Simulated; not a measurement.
## P on Mo(110): change of the work function

Wanted: Δφ(θ) for P/Mo(110), starting from the hollow site.

Calculated with an electronic-structure code; plane-wave DFT, PBE, built-in PAW.

### Step 1. Starting point

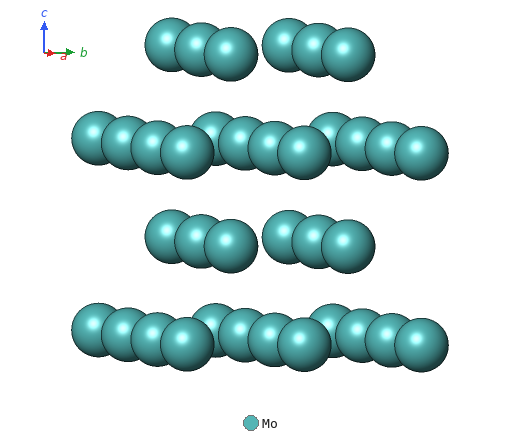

The starting structure, seen from the side, with the c axis up (molybdenum teal). 3×2×1 cells are drawn. Some periodic images of atoms are drawn too.

The cell holds 4 atoms: 4 Mo. Its edges and angles: a = 2.728 Å, b = 2.728 Å, c = 24.682 Å, α = 90.0°, β = 90.0°, γ = 70.5°. Vacuum lies along c.

### Step 2. The clean slab

The bare slab comes first, as the zero from which every change is counted. The two lowest layers are held at bulk places and the upper ones relax. The dipole correction removes the false field that a one-sided slab makes across the periodic vacuum, so each face gets a flat vacuum level of its own.

input.yaml

```yaml
crystal:
  lattice:
    - [2.2273863607, -1.575, 0.0]
    - [2.2273863607, 1.575, 0.0]
    - [0.0, 0.0, 24.6821590822]
  atoms:
    - { symbol: Mo, position: [0.0, 0.0, 0.3646358477] }
    - { symbol: Mo, position: [0.5, 0.5, 0.4548786159] }
    - { symbol: Mo, position: [0.0, 0.0, 0.5451213841] }
    - { symbol: Mo, position: [0.5, 0.5, 0.6353641523] }
kpoints:
  mp_grid: { grid: [12, 12, 1] }
hamiltonian:
  xc: pbe
scf:
  occupations: { method: fermi_dirac, width: 0.1 }
  convergence: { dr2_threshold: 1.0e-08 }
efield:
  axis: 3
  dipole_correction: true
  ramp_position: 0.97
  ramp_width: 0.06
relax:
  f_tol: 0.02
  max_steps: 60
  constraints: [{ sites: [0, 1] }]
output:
  write_potential: true
  write_density: true
  volumetric_format: npy
```

Command:

```bash
$ dft run input.yaml --threads 4 --pin off --max-ram 16384MiB --backend cpu --events-out ev --progress --plain --runs-dir out
```

Numbers of over 12 decimals in the logs are rounded to 6 here.

The log of the run:

```text
Engine: dft, aarch64-unknown-linux-gnu
Pseudopotentials: kind: paw
Pseudopotential: Mo, paw, valence charge 14, recommended cutoff 420 eV (normal), Mo.paw
Functional definition: PBE
  parameter kappa = 0.804
  parameter beta = 0.066725
  exchange = pbe_x(kappa = kappa, mu = beta*pi^2/3)
  correlation = pbe_c(beta = beta)
Crystal: 4 atoms, lattice volume = 173.177 Å³
Basis set: ecut = 420 eV, 3445 PW (Γ), exchange–correlation on 40×40×360 points (8 copies of the dense FFT grid, shifted against one another)
Bands: 34, of which v1, the nominal top of the filled ones, is band 28 counted from 1 (27 counted from 0)
Symmetry: 4 space group operations
k-points: 43 of 144
Non-local potential: Mo, projectors of the file, l = 0: 3, l = 1: 2, l = 2: 2, l = 3: 1
PAW form: soft (Blöchl's): semilocal exchange-correlation on the pseudo side does not see the compensation charge
PAW one-centre angular grid: Mo, 590 points (default); XC on 64 Gauss nodes
Initial density: superposition of atomic densities (neutral atoms: chi_scale 0, normalization atom), corrected by the library's trained network
Initial wavefunctions: pseudopotential atomic-orbital guess
Functional: x = pbe(κ = 0.804, μ = 0.219515), c = pbe(β = 0.066725)
SCF iter   1: F=—  HF=-19821.647128 eV  |F-HF|=—  |Δ(HF+E_count)|=         —  Δρ=3.78e-3  dr2=1.40e-1  ethr=1.77e-3  p=-0.000 e·Å  D=-4.77e-14 V/Å  ΔV_dip=0.00 eV  dr2_dipole=1.17e-6  V_vac-E_F(+/−)=4.86/4.86 eV  ⟨swp⟩=8.9  Hψ=15645  notcnv=0  defer=5
efield: sawtooth ramp at fractional position 0.9700 (set: `efield.ramp_position`, or a place that a band, a saddle search or an elastic batch's reference lends), width 0.0600; the density the first Hamiltonian is built on has a dipole p = -0.000 e·Å; the dipole correction subtracts the counter field D = -4.77e-14 V/Å, which shifts the + side's vacuum level by +0.00 eV against the − side's; the planar-averaged density in the ramp window peaks in size at 1.4e-5 e/Å³
automatic band count: the SCF goes on with 40 bands, as 34 were too few: the levels above may hold too much charge
preconditioner: auto → LDOS  [metal: Δε(μ)=0.026 eV  Ē_g=5.170 eV  σ=0.100 eV  W_gap=0.07  n_scr=16 (ndim 8)  ℏωp=13.8 eV  f_vac=0.563  D(μ)=3.57/eV (n_scr^D=14)  β→1.0]
SCF iter   2: F=—  HF=-19821.643445 eV  |F-HF|=—  |Δ(HF+E_count)|=   3.68e-3  Δρ=1.93e-3  dr2=1.96e-2  ethr=2.50e-4  p=0.000 e·Å  D=4.94e-6 V/Å  ΔV_dip=-0.00 eV  dr2_dipole=1.04e-6  V_vac-E_F(+/−)=4.70/4.70 eV  ⟨swp⟩=2.1  Hψ=2763  notcnv=0  defer=21
SCF iter   3: F=—  HF=-19821.641432 eV  |F-HF|=—  |Δ(HF+E_count)|=   2.01e-3  Δρ=5.02e-4  dr2=1.45e-3  ethr=3.50e-5  p=0.000 e·Å  D=3.71e-6 V/Å  ΔV_dip=-0.00 eV  dr2_dipole=1.26e-7  V_vac-E_F(+/−)=4.72/4.72 eV  ⟨swp⟩=2.2  Hψ=2388  notcnv=0  defer=21
SCF iter   4: F=—  HF=-19821.641192 eV  |F-HF|=—  |Δ(HF+E_count)|=   2.41e-4  Δρ=1.36e-4  dr2=7.48e-5  ethr=2.60e-6  p=0.000 e·Å  D=1.73e-6 V/Å  ΔV_dip=-0.00 eV  dr2_dipole=3.26e-8  V_vac-E_F(+/−)=4.71/4.71 eV  ⟨swp⟩=3.0  Hψ=2598  notcnv=0  defer=21
SCF iter   5: F=—  HF=-19821.641212 eV  |F-HF|=—  |Δ(HF+E_count)|=   2.06e-5  Δρ=3.96e-5  dr2=6.14e-6  ethr=1.34e-7  p=0.000 e·Å  D=1.84e-7 V/Å  ΔV_dip=-0.00 eV  dr2_dipole=7.59e-10  V_vac-E_F(+/−)=4.70/4.70 eV  ⟨swp⟩=2.6  Hψ=2473  notcnv=0  defer=21
SCF iter   6: F=—  HF=-19821.641292 eV  |F-HF|=—  |Δ(HF+E_count)|=   7.97e-5  Δρ=1.55e-5  dr2=8.69e-7  ethr=1.10e-8  p=-0.000 e·Å  D=-9.75e-8 V/Å  ΔV_dip=0.00 eV  dr2_dipole=2.59e-12  V_vac-E_F(+/−)=4.70/4.70 eV  ⟨swp⟩=2.1  Hψ=2413  notcnv=0  defer=21
SCF iter   7: F=—  HF=-19821.641293 eV  |F-HF|=—  |Δ(HF+E_count)|=   4.78e-7  Δρ=4.02e-6  dr2=7.38e-8  ethr=1.55e-9  p=-0.000 e·Å  D=-1.25e-7 V/Å  ΔV_dip=0.00 eV  dr2_dipole=3.69e-11  V_vac-E_F(+/−)=4.69/4.69 eV  ⟨swp⟩=2.1  Hψ=2303  notcnv=0  defer=21
SCF iter   8: F=-19821.641293 eV  HF=-19821.641293 eV  |F-HF|=4.27e-9  |Δ(HF+E_count)|=   8.39e-8  Δρ=1.47e-6  dr2=6.62e-9  ethr=1.79e-11  p=-0.000 e·Å  D=-2.43e-8 V/Å  ΔV_dip=0.00 eV  dr2_dipole=1.83e-12  V_vac-E_F(+/−)=4.69/4.69 eV  ⟨swp⟩=10.7  Hψ=11440  notcnv=0
SCF 1 converged in 8 iterations: F = -19821.641293 eV  dr2 = 6.62e-9
  greatest PAW one-centre occupation: 0.998 electrons in one spin orbital (limit 2), on the Mo atom at site 0 (counted from 0), in its partial waves of l = 0
relax step   1: F+E_penalty+E_count = -19821.64129266 eV  Δ(F+E_penalty+E_count) = +0.000e0 eV  max|allowed force component| = 6.071e-1 eV/Å  Δτ_max = 0.0000 Å  (8 SCF iters, accepted)
Bands: 40, of which v1, the nominal top of the filled ones, is band 28 counted from 1 (27 counted from 0)
Initial density: handed on by an earlier stage of this run
Initial wavefunctions: those handed on with the density
iter 1 solved again at ethr=6.81e-4 eV; its pass at ethr=3.10e-3 eV (dr2=3.81e-1 eV) is discarded
SCF iter   1: F=—  HF=-19821.655302 eV  |F-HF|=—  |Δ(HF+E_count)|=         —  Δρ=9.01e-3  dr2=3.79e-1  ethr=6.81e-4  p=0.000 e·Å  D=7.11e-7 V/Å  ΔV_dip=-0.00 eV  dr2_dipole=2.16e-3  V_vac-E_F(+/−)=4.71/4.71 eV  ⟨swp⟩=1.6  Hψ=6582  notcnv=0  defer=26
efield: sawtooth ramp at fractional position 0.9700 (set: `efield.ramp_position`, or a place that a band, a saddle search or an elastic batch's reference lends), width 0.0600; the density the first Hamiltonian is built on has a dipole p = 0.000 e·Å; the dipole correction subtracts the counter field D = 7.11e-7 V/Å, which shifts the + side's vacuum level by -0.00 eV against the − side's; the planar-averaged density in the ramp window peaks in size at 3.6e-6 e/Å³
preconditioner: auto → LDOS  [metal: Δε(μ)=0.032 eV  Ē_g=5.280 eV  σ=0.100 eV  W_gap=0.08  n_scr=16 (ndim 8)  ℏωp=13.8 eV  f_vac=0.569  D(μ)=3.64/eV (n_scr^D=14)  β→1.0]
SCF iter   2: F=—  HF=-19821.637650 eV  |F-HF|=—  |Δ(HF+E_count)|=   1.77e-2  Δρ=4.01e-3  dr2=1.08e-1  ethr=6.78e-4  p=0.007 e·Å  D=7.44e-3 V/Å  ΔV_dip=-0.18 eV  dr2_dipole=1.22e-3  V_vac-E_F(+/−)=4.51/4.69 eV  ⟨swp⟩=2.3  Hψ=2710  notcnv=0  defer=26
SCF iter   3: F=—  HF=-19821.629266 eV  |F-HF|=—  |Δ(HF+E_count)|=   8.38e-3  Δρ=1.79e-3  dr2=1.82e-2  ethr=1.92e-4  p=0.006 e·Å  D=6.37e-3 V/Å  ΔV_dip=-0.16 eV  dr2_dipole=2.87e-4  V_vac-E_F(+/−)=4.55/4.71 eV  ⟨swp⟩=2.4  Hψ=3010  notcnv=0  defer=26
SCF iter   4: F=—  HF=-19821.625514 eV  |F-HF|=—  |Δ(HF+E_count)|=   3.75e-3  Δρ=4.20e-4  dr2=7.00e-4  ethr=3.26e-5  p=0.007 e·Å  D=7.29e-3 V/Å  ΔV_dip=-0.18 eV  dr2_dipole=1.75e-5  V_vac-E_F(+/−)=4.52/4.70 eV  ⟨swp⟩=3.0  Hψ=2790  notcnv=0  defer=26
[...]
SCF iter   2: F=—  HF=-19821.665870 eV  |F-HF|=—  |Δ(HF+E_count)|=   3.93e-3  Δρ=2.32e-3  dr2=4.41e-2  ethr=1.98e-4  p=0.006 e·Å  D=6.20e-3 V/Å  ΔV_dip=-0.15 eV  dr2_dipole=3.08e-3  V_vac-E_F(+/−)=4.55/4.71 eV  ⟨swp⟩=2.0  Hψ=2812  notcnv=0  defer=26
SCF iter   3: F=—  HF=-19821.662933 eV  |F-HF|=—  |Δ(HF+E_count)|=   2.94e-3  Δρ=8.29e-4  dr2=4.40e-3  ethr=7.87e-5  p=0.006 e·Å  D=6.03e-3 V/Å  ΔV_dip=-0.15 eV  dr2_dipole=6.38e-4  V_vac-E_F(+/−)=4.55/4.70 eV  ⟨swp⟩=2.0  Hψ=2291  notcnv=0  defer=26
SCF iter   4: F=—  HF=-19821.662283 eV  |F-HF|=—  |Δ(HF+E_count)|=   6.51e-4  Δρ=2.74e-4  dr2=4.17e-4  ethr=7.86e-6  p=0.005 e·Å  D=5.31e-3 V/Å  ΔV_dip=-0.13 eV  dr2_dipole=6.02e-5  V_vac-E_F(+/−)=4.57/4.70 eV  ⟨swp⟩=3.5  Hψ=3106  notcnv=0  defer=26
SCF iter   5: F=—  HF=-19821.662246 eV  |F-HF|=—  |Δ(HF+E_count)|=   3.68e-5  Δρ=7.82e-5  dr2=1.95e-5  ethr=7.45e-7  p=0.005 e·Å  D=5.03e-3 V/Å  ΔV_dip=-0.12 eV  dr2_dipole=1.51e-6  V_vac-E_F(+/−)=4.57/4.70 eV  ⟨swp⟩=2.5  Hψ=2546  notcnv=0  defer=26
SCF iter   6: F=—  HF=-19821.662253 eV  |F-HF|=—  |Δ(HF+E_count)|=   7.25e-6  Δρ=2.97e-5  dr2=1.84e-6  ethr=3.47e-8  p=0.005 e·Å  D=4.92e-3 V/Å  ΔV_dip=-0.12 eV  dr2_dipole=6.05e-9  V_vac-E_F(+/−)=4.57/4.70 eV  ⟨swp⟩=2.1  Hψ=2333  notcnv=0  defer=26
SCF iter   7: F=—  HF=-19821.662328 eV  |F-HF|=—  |Δ(HF+E_count)|=   7.45e-5  Δρ=1.27e-5  dr2=5.17e-7  ethr=3.28e-9  p=0.005 e·Å  D=4.84e-3 V/Å  ΔV_dip=-0.12 eV  dr2_dipole=2.83e-8  V_vac-E_F(+/−)=4.58/4.70 eV  ⟨swp⟩=2.1  Hψ=2436  notcnv=0  defer=26
SCF iter   8: F=—  HF=-19821.662328 eV  |F-HF|=—  |Δ(HF+E_count)|=   8.29e-8  Δρ=2.78e-6  dr2=3.22e-8  ethr=9.24e-10  p=0.005 e·Å  D=4.83e-3 V/Å  ΔV_dip=-0.12 eV  dr2_dipole=1.60e-9  V_vac-E_F(+/−)=4.58/4.70 eV  ⟨swp⟩=2.8  Hψ=3061  notcnv=0  defer=26
SCF iter   9: F=-19821.662328 eV  HF=-19821.662328 eV  |F-HF|=6.62e-9  |Δ(HF+E_count)|=   1.90e-8  Δρ=8.02e-7  dr2=1.26e-9  ethr=1.79e-11  p=0.005 e·Å  D=4.82e-3 V/Å  ΔV_dip=-0.12 eV  dr2_dipole=8.06e-15  V_vac-E_F(+/−)=4.58/4.70 eV  ⟨swp⟩=10.1  Hψ=11130  notcnv=0
SCF 3 converged in 9 iterations: F = -19821.662328 eV  dr2 = 1.26e-9
relax step   3: F+E_penalty+E_count = -19821.66232783 eV  Δ(F+E_penalty+E_count) = -2.104e-2 eV  max|allowed force component| = 1.718e-1 eV/Å  Δτ_max = 0.0695 Å  (9 SCF iters, accepted)
SCF iter   1: F=—  HF=-19821.663916 eV  |F-HF|=—  |Δ(HF+E_count)|=         —  Δρ=8.39e-4  dr2=3.50e-3  ethr=6.23e-5  p=0.005 e·Å  D=4.82e-3 V/Å  ΔV_dip=-0.12 eV  dr2_dipole=1.17e-4  V_vac-E_F(+/−)=4.57/4.69 eV  ⟨swp⟩=2.4  Hψ=3395  notcnv=0  defer=26
efield: sawtooth ramp at fractional position 0.9700 (set: `efield.ramp_position`, or a place that a band, a saddle search or an elastic batch's reference lends), width 0.0600; the density the first Hamiltonian is built on has a dipole p = 0.005 e·Å; the dipole correction subtracts the counter field D = 4.82e-3 V/Å, which shifts the + side's vacuum level by -0.12 eV against the − side's; the planar-averaged density in the ramp window peaks in size at 4.2e-6 e/Å³
preconditioner: auto → LDOS  [metal: Δε(μ)=0.010 eV  Ē_g=5.198 eV  σ=0.100 eV  W_gap=0.02  n_scr=16 (ndim 8)  ℏωp=13.8 eV  f_vac=0.567  D(μ)=3.47/eV (n_scr^D=14)  β→1.0]
SCF iter   2: F=—  HF=-19821.663778 eV  |F-HF|=—  |Δ(HF+E_count)|=   1.38e-4  Δρ=4.26e-4  dr2=1.37e-3  ethr=6.24e-6  p=0.004 e·Å  D=4.06e-3 V/Å  ΔV_dip=-0.10 eV  dr2_dipole=2.10e-5  V_vac-E_F(+/−)=4.60/4.70 eV  ⟨swp⟩=2.0  Hψ=2569  notcnv=0  defer=26
SCF iter   3: F=—  HF=-19821.663680 eV  |F-HF|=—  |Δ(HF+E_count)|=   9.75e-5  Δρ=1.70e-4  dr2=1.67e-4  ethr=2.44e-6  p=0.004 e·Å  D=4.18e-3 V/Å  ΔV_dip=-0.10 eV  dr2_dipole=3.14e-6  V_vac-E_F(+/−)=4.59/4.69 eV  ⟨swp⟩=2.0  Hψ=2242  notcnv=0  defer=26
SCF iter   4: F=—  HF=-19821.663648 eV  |F-HF|=—  |Δ(HF+E_count)|=   3.23e-5  Δρ=4.02e-5  dr2=5.53e-6  ethr=2.98e-7  p=0.004 e·Å  D=4.07e-3 V/Å  ΔV_dip=-0.10 eV  dr2_dipole=5.62e-7  V_vac-E_F(+/−)=4.60/4.70 eV  ⟨swp⟩=3.4  Hψ=3040  notcnv=0  defer=26
SCF iter   5: F=—  HF=-19821.663725 eV  |F-HF|=—  |Δ(HF+E_count)|=   7.67e-5  Δρ=1.23e-5  dr2=5.71e-7  ethr=9.88e-9  p=0.004 e·Å  D=3.99e-3 V/Å  ΔV_dip=-0.10 eV  dr2_dipole=4.19e-8  V_vac-E_F(+/−)=4.60/4.70 eV  ⟨swp⟩=2.7  Hψ=2627  notcnv=0  defer=26
SCF iter   6: F=—  HF=-19821.663725 eV  |F-HF|=—  |Δ(HF+E_count)|=   2.10e-7  Δρ=3.79e-6  dr2=5.79e-8  ethr=1.02e-9  p=0.004 e·Å  D=3.95e-3 V/Å  ΔV_dip=-0.10 eV  dr2_dipole=2.24e-9  V_vac-E_F(+/−)=4.60/4.70 eV  ⟨swp⟩=2.3  Hψ=2351  notcnv=0  defer=26
SCF iter   7: F=-19821.663725 eV  HF=-19821.663725 eV  |F-HF|=3.88e-9  |Δ(HF+E_count)|=   3.93e-8  Δρ=1.56e-6  dr2=8.52e-9  ethr=1.79e-11  p=0.004 e·Å  D=3.94e-3 V/Å  ΔV_dip=-0.10 eV  dr2_dipole=2.54e-10  V_vac-E_F(+/−)=4.60/4.70 eV  ⟨swp⟩=10.8  Hψ=11535  notcnv=0
SCF 4 converged in 7 iterations: F = -19821.663725 eV  dr2 = 8.52e-9
relax step   4: F+E_penalty+E_count = -19821.66372504 eV  Δ(F+E_penalty+E_count) = -1.397e-3 eV  max|allowed force component| = 6.160e-3 eV/Å  Δτ_max = 0.0105 Å  (7 SCF iters, accepted)
NSCF: frozen V_eff on 43 k-points
the band table was solved once a step of the walk had ended and its energy, with any forces and stress, was formed, with the checks that follow a solve (8320 applications of the Hamiltonian). They found nothing against the state; the energy, forces and stress were not computed again (output.eigenvalues in the input reference)
SCF converged after 7 iterations
Free energy (F): -19821.663725 eV
Harris-Foulkes:  -19821.663725 eV  (|F-HF|=3.88e-9)
Internal energy: -19821.546906 eV  (E = F + TS)
E sigma→0 (E₀):  -19821.605316 eV
Entropy (-TS):   -0.116819 eV (-29.205 meV/atom)
Fermi energy:    4.749028 eV
Dipole field:    D = 0.003959 V/Å  (p = 0.003789 e·Å, saw-weighted, corrected)
Work function:   Φ+ = 4.5981 eV   Φ− = 4.6959 eV
Levels:          The Fermi level and band energies are counted from a zero that moves with the ramp; work functions are not
--- Per-component energies (eV) ---
  E_band       = -1128.803101
  E_kinetic    = 1758.636077
  E_local      = -73076.344926  (includes V_loc(G=0)·N_el)
  E_nonlocal   = 573.008626
  E_hartree    = 35551.714988
  E_xc         = -730.509318
  E_vxc        = -911.323818  (∫ρ·V_xc dr)
  E_paw        = -12805.328642  (= ΣΔE_a)
  E_vpaw       = -576.218629  (= ΣTr[D̂ρ^β])
  E_aug_tail   = 0.000170  (compensation charges beyond the density's cutoff)
  E_efield     = 0.000007  (sawtooth field / dipole correction)
  E_vefield    = 0.002053  (∫n·V_field dr)
  E_ewald      = 28907.276112
  E_smearing   = -0.116819  (= −TS)
  E_closure    = -0.000000  (closes the sum)
  Σ components = -19821.663725   (vs F -19821.663725, Δ=0.00e0)
--- Forces (eV/Å), atoms counted from 1 ---
  atom   1  Mo     0.00000000     0.00000000     0.48968382
  atom   2  Mo     0.00000000    -0.00000000    -0.48732685
  atom   3  Mo     0.00000000    -0.00000000    -0.00615989
  atom   4  Mo     0.00000000     0.00000000     0.00374740
  max |Σ_I F_I| component: 5.55e-5 eV/Å
--- Band table (eV; the first three rows and the last of 43) ---
  k-point 0: bands = [... 24 lower, 3.2679, 3.3587, 3.5222, 3.7666, 4.8655, 5.1015, 5.8499, 5.9160, ... 8 higher]
  k-point 1: bands = [... 24 lower, 3.1262, 3.2374, 3.5562, 3.9741, 4.5550, 5.1890, 5.4643, 5.7715, ... 8 higher]
  k-point 2: bands = [... 24 lower, 2.9540, 3.0742, 3.7021, 3.9784, 4.4501, 4.6794, 5.6510, 5.7078, ... 8 higher]
  k-point 42: bands = [... 24 lower, 3.2412, 5.2680, 5.2859, 5.5507, 5.7353, 6.1980, 7.4154, 7.7054, ... 8 higher]
--- Relaxed structure (4 steps of the walk, 3 accepted, 0 SCFs on fresh bases) ---
  F+E_penalty+E_count = -19821.66372504 eV   max|allowed force component| = 6.160e-3 eV/Å
  atoms:
    - { symbol: Mo, position: [0.0, 0.0, 0.364636] }
    - { symbol: Mo, position: [0.500000, 0.500000, 0.454879] }
    - { symbol: Mo, position: [-3.9180990042764115e-19, 3.9180990042764115e-19, 0.546022] }
    - { symbol: Mo, position: [0.500000, 0.500000, 0.632974] }
```

The job ended after 28 s (4 threads of Arm Neoverse V1, shared host; peak memory 0.58 GiB).

The steps of the relaxation:

```csv
step,energy less that of the first step (eV),largest force component (eV/Å)
1,0.0000,0.6071
2,0.0156,0.8030
3,-0.0210,0.1718
4,-0.0224,0.0062
```

Relaxation step 2 was tried and not accepted.

Forces are held to the 4 operations that the run works with; a distortion that breaks them can't arise in this run.

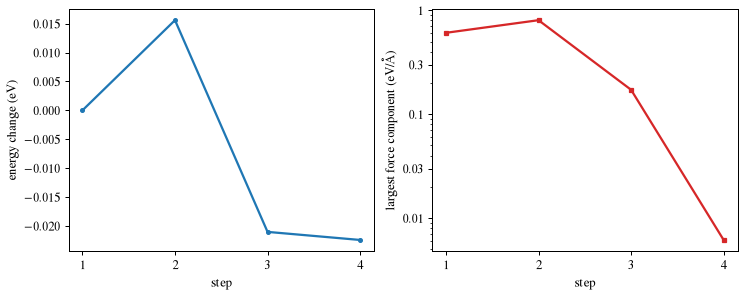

Energy and largest force along the relaxation.

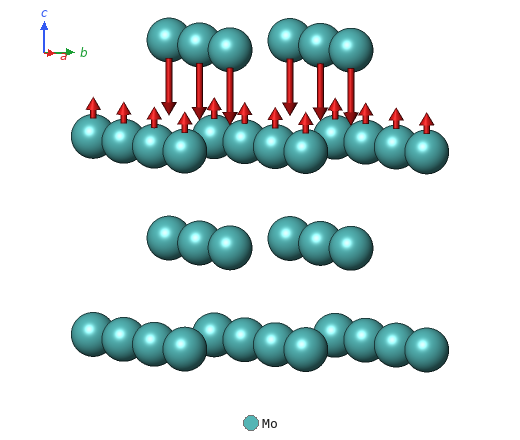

Displacements in the relaxation, exaggerated; the longest in the cell stands for 0.06 Å. 3×2×1 cells are drawn. Some periodic images of atoms are drawn too.

The atoms that moved most (Å):

```csv
atom,dx,dy,dz,length
Mo4,0.000,0.000,-0.059,0.059
Mo3,0.000,0.000,0.022,0.022
```

Final coordinates:

```xyz
4
Lattice="2.2274 -1.5750 0.0000 2.2274 1.5750 0.0000 0.0000 0.0000 24.6822" Properties=species:S:1:pos:R:3
Mo    0.0000    0.0000    9.0000
Mo    2.2274    0.0000   11.2274
Mo    0.0000    0.0000   13.4770
Mo    2.2274    0.0000   15.6232
```

Numbers from this step:

* energy at zero smearing: -19821.6053 eV
* work function, upper face: 4.598 eV
* work function, lower face: 4.696 eV
* dipole along the normal: 0.003789 e·Å
* step between the vacuum levels: -0.09771 eV

Running mean over 2.227 Å of the planar mean; the ramp of the sawtooth is left out. The electron's electrostatic potential energy less the Fermi level by z:

```csv
z (Å),electron's electrostatic potential energy less the Fermi level (eV)
4,4.69
5,4.68
6,4.55
7,3.21
8,-5.98
9,-12.4
10,-12.7
11,-12.9
12,-12.7
13,-12.8
14,-13.4
15,-13.3
16,-11.5
17,-1.49
18,3.99
19,4.54
20,4.59
21,4.60
```

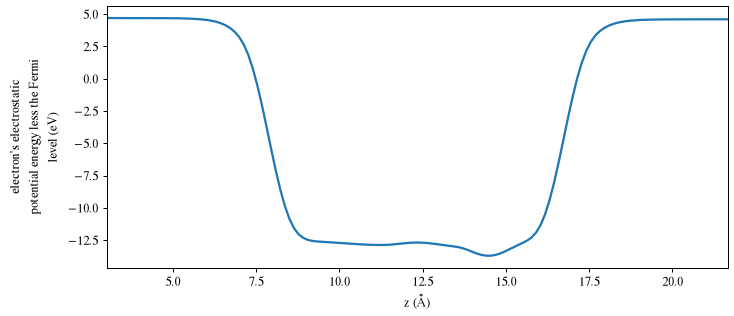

Electron's electrostatic potential energy less the Fermi level against z.

The relaxation took 4 steps and lowered the energy by 0.022 eV; the largest force on the free atoms ends at 0.0062 eV/Å.

The work function of the upper face is 4.60 eV.

[end of part 1 of 4]

[Logs are printed without paths, hosts, clocks, repeated set-up lines and the standing remarks that a program may print on its own settings, such as how far it seeks lower states.]

[Hosts, paths, dates, database ids (printed as entryN), source tags and the programs' standing remarks are cut or masked in the printed files.]

[Maps of the electrostatic potential energy from the program leave out the sawtooth potential of an applied field or a dipole correction, so their vacuum need not be flat; planar profiles and work functions include it.]
